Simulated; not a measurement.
**Hf2CO2 MXene bilayer (AA) in a perpendicular field**

What dipole does a perpendicular field induce in the Hf2CO2 MXene bilayer (AA), and does the gap follow? A positive field points along +c.

Calculated with an electronic-structure code; plane-wave DFT, PBE-D3(BJ), built-in PAW.

### Step 1. The structure

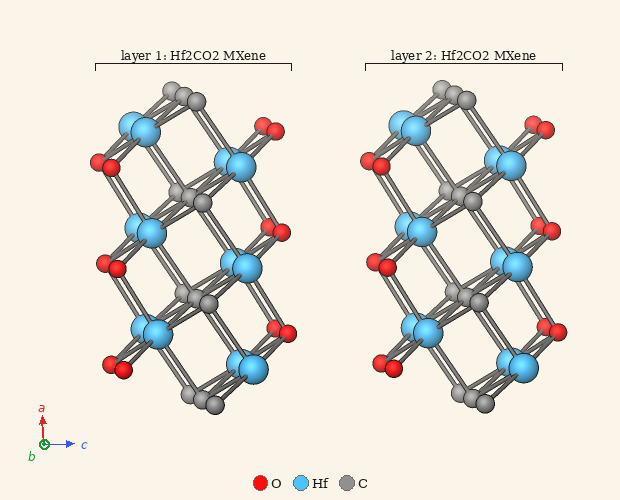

The starting structure, seen from the side, with the c axis across the page (oxygen red, hafnium blue, carbon grey). 3×2×1 cells are drawn. Some periodic images of atoms are drawn too.

The cell holds 10 atoms: 4 O, 4 Hf and 2 C. Cell: a = 3.289 Å, b = 3.289 Å, c = 56.606 Å, α = 90.0°, β = 90.0°, γ = 120.0°. Regions: layer 1: Hf2CO2 MXene, 5 atoms (2 O, 2 Hf and 1 C); layer 2: Hf2CO2 MXene, 5 atoms (2 O, 2 Hf and 1 C). Vacuum lies along c.

Coordinates:

```cif
data_structure
_symmetry_space_group_name_H-M 'P 1'
_symmetry_Int_Tables_number 1
_cell_length_a 3.2890
_cell_length_b 3.2890
_cell_length_c 56.6059
_cell_angle_alpha 90.000
_cell_angle_beta 90.000
_cell_angle_gamma 120.000
_cell_volume 530.30
loop_
_atom_site_label
_atom_site_type_symbol
_atom_site_fract_x
_atom_site_fract_y
_atom_site_fract_z
_atom_site_occupancy
O1 O 0.33333 0.66667 0.38689 1
Hf2 Hf 0.66667 0.33333 0.40771 1
C3 C 0.00000 0.00000 0.43063 1
Hf4 Hf 0.33333 0.66667 0.45356 1
O5 O 0.66667 0.33333 0.47438 1
O6 O 0.33333 0.66667 0.52562 1
Hf7 Hf 0.66667 0.33333 0.54644 1
C8 C 0.00000 0.00000 0.56937 1
Hf9 Hf 0.33333 0.66667 0.59229 1
O10 O 0.66667 0.33333 0.61311 1
```

### Step 2. Relaxation

The starting cell is a guess, so the in-plane lattice and the atoms are relaxed first, with the slab cut off from its images along the normal.

Input file input.yaml:

```yaml
crystal:
  lattice:
    - [3.289, 0.0, 0.0]
    - [-1.6445, 2.848357553, 0.0]
    - [0.0, 0.0, 56.6058935935]
  atoms:
    - { symbol: O, position: [0.3333333333, 0.6666666667, 0.3868855098] }
    - { symbol: Hf, position: [0.6666666667, 0.3333333333, 0.4077088119] }
    - { symbol: C, position: [0.0, 0.0, 0.4306349013] }
    - { symbol: Hf, position: [0.3333333333, 0.6666666667, 0.4535609906] }
    - { symbol: O, position: [0.6666666667, 0.3333333333, 0.4743842927] }
    - { symbol: O, position: [0.3333333333, 0.6666666667, 0.5256157073] }
    - { symbol: Hf, position: [0.6666666667, 0.3333333333, 0.5464390094] }
    - { symbol: C, position: [0.0, 0.0, 0.5693650987] }
    - { symbol: Hf, position: [0.3333333333, 0.6666666667, 0.5922911881] }
    - { symbol: O, position: [0.6666666667, 0.3333333333, 0.6131144902] }
  periodic: [true, true, false]
kpoints:
  mp_grid: { grid: [12, 12, 1] }
hamiltonian:
  xc: pbe
  dispersion: d3bj
scf:
  occupations: { method: fermi_dirac, width: 0.05 }
  convergence: { dr2_threshold: 1.0e-09 }
relax:
  f_tol: 0.004
  max_steps: 90
  cell: {}
output:
  write_potential: true
  write_density: true
  volumetric_format: npy
```

Started as:

```
> dft run input.yaml --threads 4 --pin off --max-ram 8192MiB --backend cpu --events-out ev --progress --plain --runs-dir out
```

Numbers of over 12 decimals in the logs are rounded to 6 here.

The log of the run:

```text
Warning: relax.cell: scf.convergence.dr2_threshold = 1e-9 eV is looser than the 1.92267470491e-10 eV advised for a relaxation that steers and ends on the stress (1e-10 eV for each atom of the cell: 10, times the square of relax.cell.stress_2d_tol = 0.05 N/m over 22.8 Å (the atoms' height at the walk's start and 5 Å past either face), 2.192e-2 GPa, over a crystal's default 0.05). What an SCF threshold leaves in a stress goes as its square root, and in the free energy as the threshold itself, and one threshold admits the most on a small cell: [figures from the program's tests cut] Set scf.convergence.dr2_threshold to 1.92267470491e-10 eV or tighter. [rest of the remark cut]
Engine: dft, x86_64-unknown-linux-gnu
Pseudopotentials: kind: paw
Pseudopotential: O, paw, valence charge 6, recommended cutoff 420 eV (normal), O.paw
Pseudopotential: Hf, paw, valence charge 26, recommended cutoff 420 eV (normal), Hf.paw
Pseudopotential: C, paw, valence charge 4, recommended cutoff 420 eV (normal), C.paw
Functional definition: PBE
  parameter kappa = 0.804
  parameter beta = 0.066725
  exchange = pbe_x(kappa = kappa, mu = beta*pi^2/3)
  correlation = pbe_c(beta = beta)
Crystal: 10 atoms, lattice volume = 530.298 Å³
Basis set: ecut = 420 eV, 10533 PW (Γ), exchange–correlation on 48×48×768 points (8 copies of the dense FFT grid, shifted against one another)
Bands: 82, of which v1, the nominal top of the filled ones, is band 68 counted from 1 (67 counted from 0)
Symmetry: 12 space group operations
Space group: P-3m1 (ITA 164), of the structure as read, at distance tolerance 8.1e-5 Å
k-points: 19 of 144
Non-local potential: O, projectors of the file, l = 0: 2, l = 1: 2, l = 2: 1
Non-local potential: Hf, projectors of the file, l = 0: 3, l = 1: 2, l = 2: 2, l = 3: 3
Non-local potential: C, projectors of the file, l = 0: 2, l = 1: 2, l = 2: 1
PAW form: soft (Blöchl's): semilocal exchange-correlation on the pseudo side does not see the compensation charge
PAW one-centre angular grid: O, 110 points (default); XC on 64 Gauss nodes
PAW one-centre angular grid: Hf, 590 points (default); XC on 64 Gauss nodes
PAW one-centre angular grid: C, 110 points (default); XC on 64 Gauss nodes
Initial density: superposition of atomic densities (neutral atoms: chi_scale 0, normalization atom), corrected by the library's trained network
Initial wavefunctions: pseudopotential atomic-orbital guess
Functional: x = pbe(κ = 0.804, μ = 0.219515), c = pbe(β = 0.066725)
SCF iter   1: F=—  HF=-65670.008686 eV  |F-HF|=—  |Δ(HF+E_count)|=         —  Δρ=3.15e-3  dr2=6.65e-2  ethr=1.77e-3  ⟨swp⟩=9.8  Hψ=8471  notcnv=0  defer=50
preconditioner: auto → Resta (q_TF=auto, 2.175 Å⁻¹)  ε∞=2.1  [insulator: Δε(μ)=0.803 eV  Ē_g=17.240 eV  σ=0.050 eV  W_gap=1.00  n_scr=38 (ndim 8)  ℏωp=18.2 eV  f_vac=0.736  D(μ)=0.00/eV (n_scr^D=0)  ε∞_Penn≈2.1  vacuum switching on, ρ_ref=2.2e-2 e/Å³]
SCF iter   2: F=—  HF=-65670.001355 eV  |F-HF|=—  |Δ(HF+E_count)|=   7.33e-3  Δρ=2.05e-3  dr2=4.44e-2  ethr=4.89e-5  ⟨swp⟩=3.8  Hψ=4155  notcnv=0  defer=150
SCF iter   3: F=—  HF=-65670.001090 eV  |F-HF|=—  |Δ(HF+E_count)|=   2.65e-4  Δρ=1.59e-3  dr2=4.99e-2  ethr=3.26e-5  ⟨swp⟩=3.0  Hψ=2892  notcnv=0  defer=150
SCF iter   4: F=—  HF=-65669.997177 eV  |F-HF|=—  |Δ(HF+E_count)|=   3.91e-3  Δρ=5.50e-4  dr2=1.63e-3  ethr=3.26e-5  ⟨swp⟩=2.9  Hψ=1974  notcnv=0  defer=150
SCF iter   5: F=—  HF=-65669.997144 eV  |F-HF|=—  |Δ(HF+E_count)|=   3.22e-5  Δρ=2.12e-4  dr2=3.01e-4  ethr=1.20e-6  ⟨swp⟩=3.8  Hψ=3766  notcnv=0  defer=150
SCF iter   6: F=—  HF=-65669.997132 eV  |F-HF|=—  |Δ(HF+E_count)|=   1.29e-5  Δρ=9.59e-5  dr2=4.41e-5  ethr=2.21e-7  ⟨swp⟩=3.5  Hψ=3151  notcnv=0  defer=150
SCF iter   7: F=—  HF=-65669.997149 eV  |F-HF|=—  |Δ(HF+E_count)|=   1.79e-5  Δρ=4.55e-5  dr2=9.45e-6  ethr=3.24e-8  ⟨swp⟩=3.3  Hψ=3207  notcnv=0  defer=150
SCF iter   8: F=—  HF=-65669.997196 eV  |F-HF|=—  |Δ(HF+E_count)|=   4.63e-5  Δρ=1.55e-5  dr2=1.00e-6  ethr=6.95e-9  ⟨swp⟩=3.3  Hψ=3391  notcnv=0  defer=150
SCF iter   9: F=—  HF=-65669.997196 eV  |F-HF|=—  |Δ(HF+E_count)|=   3.10e-7  Δρ=6.39e-6  dr2=1.97e-7  ethr=7.38e-10  ⟨swp⟩=3.6  Hψ=3730  notcnv=0  defer=150
SCF iter  10: F=—  HF=-65669.997196 eV  |F-HF|=—  |Δ(HF+E_count)|=   1.03e-7  Δρ=1.91e-6  dr2=1.45e-8  ethr=1.45e-10  ⟨swp⟩=3.3  Hψ=3613  notcnv=0  defer=150
SCF iter  11: F=—  HF=-65669.997196 eV  |F-HF|=—  |Δ(HF+E_count)|=   1.74e-8  Δρ=8.14e-7  dr2=2.34e-9  ethr=1.07e-11  ⟨swp⟩=3.4  Hψ=3471  notcnv=0  defer=150
SCF iter  12: F=-65669.997196 eV  HF=-65669.997196 eV  |F-HF|=6.98e-10  |Δ(HF+E_count)|=   5.37e-9  Δρ=3.34e-7  dr2=3.75e-10  ethr=1.00e-12  ⟨swp⟩=13.4  Hψ=15779  notcnv=0
SCF 1 converged in 12 iterations: F = -65669.997196 eV  dr2 = 3.75e-10
  greatest PAW one-centre occupation: 0.999 electrons in one spin orbital (limit 2), on the Hf atom at site 6 (counted from 0), in its partial waves of l = 0
relax step   1: F+E_penalty+E_count = -65669.99719624 eV  Δ(F+E_penalty+E_count) = +0.000e0 eV  max|allowed force component| = 4.583e0 eV/Å  Δτ_max = 0.0000 Å  P = -16.376 N/m  Ω = 530.298 Å³  fix = [c, alpha, beta]  reactions: c -0.000 N/m  (12 SCF iters, accepted)
Crystal: 10 atoms, lattice volume = 522.809 Å³
Basis set: ecut = 420 eV, 10449 PW (Γ), exchange–correlation on 48×48×768 points (8 copies of the dense FFT grid, shifted against one another)
Initial density: handed on by an earlier stage of this run
Initial wavefunctions: those handed on with the density
iter 1 solved again at ethr=1.63e-3 eV; its pass at ethr=3.10e-3 eV (dr2=2.21e0 eV) is discarded
SCF iter   1: F=—  HF=-65672.036829 eV  |F-HF|=—  |Δ(HF+E_count)|=         —  Δρ=1.60e-2  dr2=2.22e0  ethr=1.63e-3  ⟨swp⟩=2.5  Hψ=9296  notcnv=0
preconditioner: auto → Resta (q_TF=auto, 2.180 Å⁻¹)  ε∞=2.1  [insulator: Δε(μ)=0.875 eV  Ē_g=17.638 eV  σ=0.050 eV  W_gap=1.00  n_scr=38 (ndim 8)  ℏωp=18.4 eV  f_vac=0.731  D(μ)=0.00/eV (n_scr^D=0)  ε∞_Penn≈2.1  vacuum switching on, ρ_ref=2.3e-2 e/Å³]
SCF iter   2: F=—  HF=-65671.372582 eV  |F-HF|=—  |Δ(HF+E_count)|=   6.64e-1  Δρ=6.40e-3  dr2=2.34e-1  ethr=1.63e-3  ⟨swp⟩=4.6  Hψ=4012  notcnv=0  defer=32
SCF iter   3: F=—  HF=-65671.321240 eV  |F-HF|=—  |Δ(HF+E_count)|=   5.13e-2  Δρ=2.86e-3  dr2=4.64e-2  ethr=1.72e-4  ⟨swp⟩=4.0  Hψ=3432  notcnv=0  defer=110
SCF iter   4: F=—  HF=-65671.316338 eV  |F-HF|=—  |Δ(HF+E_count)|=   4.90e-3  Δρ=1.13e-3  dr2=7.04e-3  ethr=3.42e-5  ⟨swp⟩=2.6  Hψ=2922  notcnv=0  defer=110
SCF iter   5: F=—  HF=-65671.317813 eV  |F-HF|=—  |Δ(HF+E_count)|=   1.47e-3  Δρ=6.31e-4  dr2=1.20e-2  ethr=5.18e-6  ⟨swp⟩=4.0  Hψ=4148  notcnv=0  defer=110
[...]
relax step  15: F+E_penalty+E_count = -65672.05527711 eV  Δ(F+E_penalty+E_count) = +2.507e-4 eV  max|allowed force component| = 2.248e-2 eV/Å  Δτ_max = 0.0062 Å  P = -0.102 N/m  Ω = 533.060 Å³  energy of the carried Pulay correction = -2.237e-3 eV  fix = [c, alpha, beta]  (10 SCF iters, rejected (line search))
relax step  16: F+E_penalty+E_count = -65672.05550249 eV  Δ(F+E_penalty+E_count) = +2.531e-5 eV  max|allowed force component| = 3.905e-4 eV/Å  Δτ_max = 0.0018 Å  P = +0.001 N/m  Ω = 532.863 Å³  energy of the carried Pulay correction = -2.078e-3 eV  fix = [c, alpha, beta]  reactions: c +0.000 N/m  (9 SCF iters, accepted)
Initial wavefunctions: pseudopotential atomic-orbital guess (no wavefunctions were taken with the density)
iter 1 solved again at ethr=8.95e-8 eV; its pass at ethr=3.10e-3 eV (dr2=1.22e-4 eV) is discarded
SCF iter   1: F=—  HF=-65672.057352 eV  |F-HF|=—  |Δ(HF+E_count)|=         —  Δρ=2.91e-5  dr2=3.78e-7  ethr=8.95e-8  ⟨swp⟩=7.2  Hψ=17257  notcnv=0
preconditioner: auto → Resta (q_TF=auto, 2.173 Å⁻¹)  ε∞=2.1  [insulator: Δε(μ)=0.774 eV  Ē_g=17.596 eV  σ=0.050 eV  W_gap=1.00  n_scr=38 (ndim 8)  ℏωp=18.2 eV  f_vac=0.764  D(μ)=0.00/eV (n_scr^D=0)  ε∞_Penn≈2.1  vacuum switching on, ρ_ref=2.2e-2 e/Å³]
SCF iter   2: F=—  HF=-65672.057554 eV  |F-HF|=—  |Δ(HF+E_count)|=   2.02e-4  Δρ=1.48e-5  dr2=2.44e-7  ethr=2.78e-10  ⟨swp⟩=4.9  Hψ=5365  notcnv=0
SCF iter   3: F=—  HF=-65672.057646 eV  |F-HF|=—  |Δ(HF+E_count)|=   9.17e-5  Δρ=8.29e-6  dr2=5.33e-8  ethr=1.80e-10  ⟨swp⟩=3.1  Hψ=3132  notcnv=0
SCF iter   4: F=—  HF=-65672.057706 eV  |F-HF|=—  |Δ(HF+E_count)|=   6.00e-5  Δρ=2.80e-6  dr2=6.46e-8  ethr=3.92e-11  ⟨swp⟩=4.3  Hψ=3722  notcnv=0
SCF iter   5: F=—  HF=-65672.057717 eV  |F-HF|=—  |Δ(HF+E_count)|=   1.08e-5  Δρ=7.24e-7  dr2=1.16e-9  ethr=3.92e-11  ⟨swp⟩=2.9  Hψ=2353  notcnv=0  defer=1
iter 6 met the thresholds in force, and the SCF goes on: an eigenvalue changes by 4.95 meV, over its tolerance of 1.06 meV (output.eigenvalues, Limitations)
SCF iter   6: F=-65672.057718 eV  HF=-65672.057718 eV  |F-HF|=4.29e-7  |Δ(HF+E_count)|=   1.13e-6  Δρ=3.15e-7  dr2=2.24e-10  ethr=1.00e-12  ⟨swp⟩=21.6  Hψ=17674  notcnv=0
iter 7 met the thresholds in force, and the SCF goes on: an eigenvalue changes by 5.91 meV, over its tolerance of 1.01 meV (output.eigenvalues, Limitations)
SCF iter   7: F=-65672.057718 eV  HF=-65672.057718 eV  |F-HF|=2.10e-7  |Δ(HF+E_count)|=   2.20e-7  Δρ=1.68e-7  dr2=3.14e-11  ethr=1.00e-12  ⟨swp⟩=9.9  Hψ=11773  notcnv=0
Mixer restart at iter 7: flushing history
SCF iter   8: F=-65672.057718 eV  HF=-65672.057718 eV  |F-HF|=1.75e-9  |Δ(HF+E_count)|=   2.10e-7  Δρ=7.99e-8  dr2=2.88e-11  ethr=1.00e-12  ⟨swp⟩=11.0  Hψ=12531  notcnv=0
SCF 17 converged in 8 iterations: F = -65672.057718 eV  dr2 = 2.88e-11
relax step  17: F+E_penalty+E_count = -65672.05771828 eV  Δ(F+E_penalty+E_count) = -2.216e-3 eV  max|allowed force component| = 3.697e-4 eV/Å  Δτ_max = 0.0000 Å  P = +0.038 N/m  Ω = 532.863 Å³  fix = [c, alpha, beta]  reactions: c +0.000 N/m  stress off target by 3.77e-2 N/m on what of the cell is left free  SCF on the basis re-selected at this cell (its energy is not comparable with the rows above)  (8 SCF iters)
basis re-selected at this cell: Δ(F+E_penalty+E_count) = -2.216e-3 eV, ΔP = +0.037 N/m vs the last step (what re-selecting the basis moved, of the pressure what is left beyond the Pulay correction that the steps carried, after the strain that the cell walked since its last selection, with what the two solves' SCF thresholds leave and, on support functions, any second-order correction that the steps lacked; it is no m [...]
WARN: The output density's exchange-correlation potential varies sharply where the density is thin. Do not read a vacuum level from v_tot or v_xc, or from such a field of the output density. On a cell that repeats whose density bears no net charge and no dipole along the vacuum's axis use v_es (v_loc + v_h of the components); under efield.dipole_correction with no amplitude use v_es + v_field, which holds any externa [...]
SCF converged after 8 iterations
an eigenvalue changed by more than its tolerance at an iteration that met the thresholds in force, so the SCF went on 2 times, its first undamped step at iteration 7: the last check found none over its tolerance
Free energy (F): -65672.057718 eV
Harris-Foulkes:  -65672.057718 eV  (|F-HF|=1.75e-9)
Internal energy: -65672.057699 eV  (E = F + TS)
E sigma→0 (E₀):  -65672.057709 eV
Entropy (-TS):   -0.000019 eV (-0.002 meV/atom)
Fermi energy:    -4.931065 eV
--- Per-component energies (eV) ---
  E_band       = -2927.237484
  E_kinetic    = 2565.886022
  E_local      = -1822838.736066  (includes V_loc(G=0)·N_el)
  E_nonlocal   = -4728.159643
  E_hartree    = 909047.974088
  E_xc         = -1592.823919
  E_vxc        = -1562.568645  (∫ρ·V_xc dr)
  E_paw        = -28539.688012  (= ΣΔE_a)
  E_vpaw       = 5540.382758  (= ΣTr[D̂ρ^β])
  E_aug_tail   = 0.009843  (compensation charges beyond the density's cutoff)
  E_ewald      = 880415.775863
  E_disp       = -2.295875  (pairwise vdW)
  E_smearing   = -0.000019  (= −TS)
  E_closure    = -0.000000  (closes the sum)
  Σ components = -65672.057718   (vs F -65672.057718, Δ=0.00e0)
--- Forces (eV/Å), atoms counted from 1 ---
  atom   1  O      0.00000000    -0.00000000    -0.00002066
  atom   2  Hf     0.00000000    -0.00000000     0.00036966
  atom   3  C      0.00000000    -0.00000000     0.00002629
  atom   4  Hf    -0.00000000     0.00000000     0.00006193
  atom   5  O      0.00000000     0.00000000     0.00019604
  atom   6  O     -0.00000000    -0.00000000    -0.00019604
  atom   7  Hf     0.00000000    -0.00000000    -0.00006193
  atom   8  C      0.00000000     0.00000000    -0.00002629
  atom   9  Hf     0.00000000     0.00000000    -0.00036966
  atom  10  O      0.00000000     0.00000000     0.00002066
  max |Σ_I F_I| component: 3.71e-17 eV/Å
--- 2D stress c σ (N/m, compression-positive) ---
        0.037664      -0.000000       0.000000
        0.000000       0.037664       0.000000
        0.000000       0.000000       0.000000
  P = ½ c Tr σ = 0.0377 N/m
--- Band table (eV; the first three rows and the last of 19) ---
  k-point 0: bands = [... 64 lower, -5.3548, -5.3548, -5.3100, -5.3100, -3.2008, -3.2008, -3.0493, -3.0493, ... 10 higher]
  k-point 1: bands = [... 64 lower, -5.8661, -5.7990, -5.6476, -5.5257, -3.2020, -3.1622, -2.9044, -2.7001, ... 10 higher]
  k-point 2: bands = [... 64 lower, -6.3470, -6.1946, -6.1054, -5.9744, -3.5794, -3.4197, -2.3320, -2.3043, ... 10 higher]
  k-point 18: bands = [... 64 lower, -7.7471, -7.7245, -7.6894, -7.6894, -2.9218, -2.7927, -1.8483, -1.8483, ... 10 higher]
  the weakly bound empty levels are not read free of the cell's end (no_gap_told)
--- Relaxed structure (16 steps of the walk, 12 accepted, 1 SCFs on fresh bases) ---
  F+E_penalty+E_count = -65672.05771828 eV   max|allowed force component| = 3.697e-4 eV/Å   (the final SCF, on the basis selected at the relaxed cell)
  cell:  # Å, volume = 532.8632 Å³
    - [3.296945, 0, 0]
    - [-1.648473, 2.855238, 0]
    - [0, 0, 56.6058935935]
  atoms:
    - { symbol: O, position: [0.333333, 0.666667, 0.404698] }
    - { symbol: Hf, position: [0.666667, 0.333333, 0.420961] }
    - { symbol: C, position: [9.251604910044675e-18, 0, 0.445160] }
    - { symbol: Hf, position: [0.333333, 0.666667, 0.469410] }
    - { symbol: O, position: [0.666667, 0.333333, 0.484795] }
    - { symbol: O, position: [0.333333, 0.666667, 0.515205] }
    - { symbol: Hf, position: [0.666667, 0.333333, 0.530590] }
    - { symbol: C, position: [-9.251604910044812e-18, 0, 0.554840] }
    - { symbol: Hf, position: [0.333333, 0.666667, 0.579039] }
    - { symbol: O, position: [0.666667, 0.333333, 0.595302] }
```

It took 11 min on 4 threads of Intel Xeon at 2.50GHz (Skylake/Cascade Lake), shared host; peak memory 1.7 GiB.

Relaxation path:

```csv
step,energy less that of the first step (eV),largest force component (eV/Å),volume (Å³)
1,0.0000,4.5831,530.30
2,-1.3199,2.9052,522.81
3,-1.7912,0.2738,536.88
4,-1.9121,0.5030,518.91
5,-1.9928,0.0848,520.68
6,-2.0368,0.0786,521.66
7,-2.0550,0.1082,525.31
8,-2.0575,0.0599,530.42
9,-2.0535,0.1430,534.02
10,-2.0584,0.0399,531.57
11,-2.0534,0.1102,533.40
12,-2.0587,0.0066,532.12
13,-2.0575,0.0219,533.59
14,-2.0583,0.0113,532.81
15,-2.0581,0.0225,533.06
16,-2.0583,0.0004,532.86
17*,-2.0605,0.0004,532.86
```

Relaxation steps marked * repeat the geometry before them on a plane-wave basis chosen anew for their cell, so energy and pressure can jump there. Relaxation steps 9, 11, 13, 15 were tried and not accepted.

The run keeps the 12 symmetry operations that it works with, so distortions that break them were not tested.

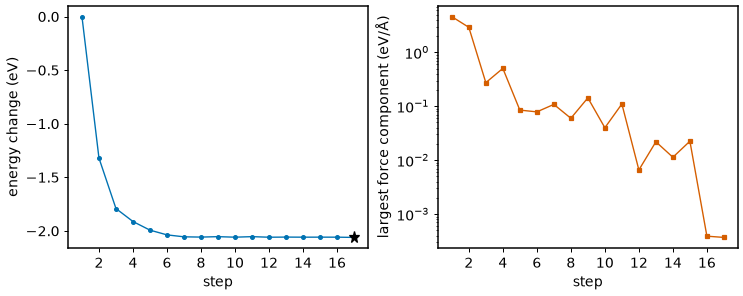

Energy and largest force along the relaxation. Stars mark steps on a basis chosen anew.

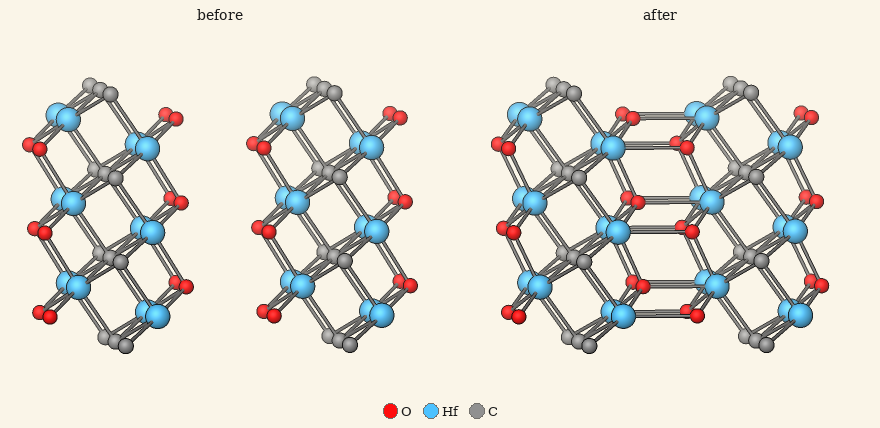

The structure before and after the relaxation, drawn at the same scale.

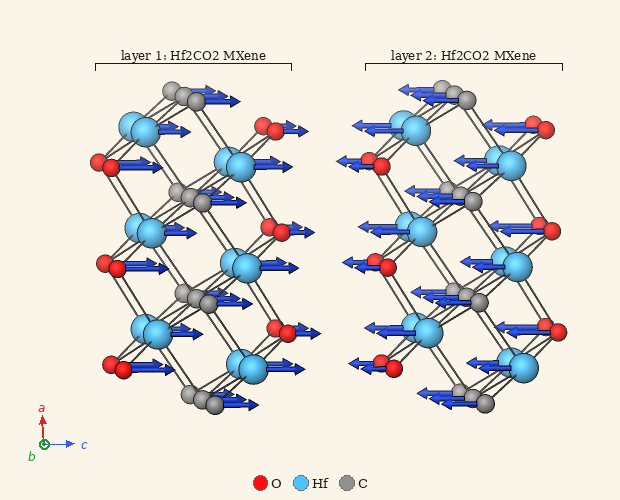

Displacements in the relaxation, exaggerated, measured against the changing cell; the longest in the cell stands for 1.01 Å. 3×2×1 cells are drawn. Some periodic images of atoms are drawn too.

```csv
cell as run,before,after,change
a (Å),3.289,3.297,+0.2 %
b (Å),3.289,3.297,+0.2 %
```

The atoms that moved most (Å, along periodic axes as changes of fractional coordinates times the final cell, across vacuum about the mean position):

```csv
atom,dx,dy,dz,length
O10,0.000,0.000,-1.008,1.008
O1,0.000,0.000,1.008,1.008
Hf7,0.000,0.000,-0.897,0.897
Hf4,0.000,0.000,0.897,0.897
C3,0.000,0.000,0.822,0.822
C8,0.000,0.000,-0.822,0.822
Hf2,0.000,0.000,0.750,0.750
Hf9,0.000,0.000,-0.750,0.750
```

The lattice constant a goes from 3.289 to 3.297 Å.

[end of part 1 of 3]

[Logs are printed without paths, hosts, clocks, repeated set-up lines and the standing remarks that a program may print on its own settings, such as how far it seeks lower states.]

[Hosts, paths, dates, database ids (printed as entryN), source tags and the programs' standing remarks are cut or masked in the printed files.]

[Maps of the electrostatic potential energy from the program leave out the sawtooth potential of an applied field or a dipole correction, so their vacuum need not be flat; planar profiles and work functions include it.]
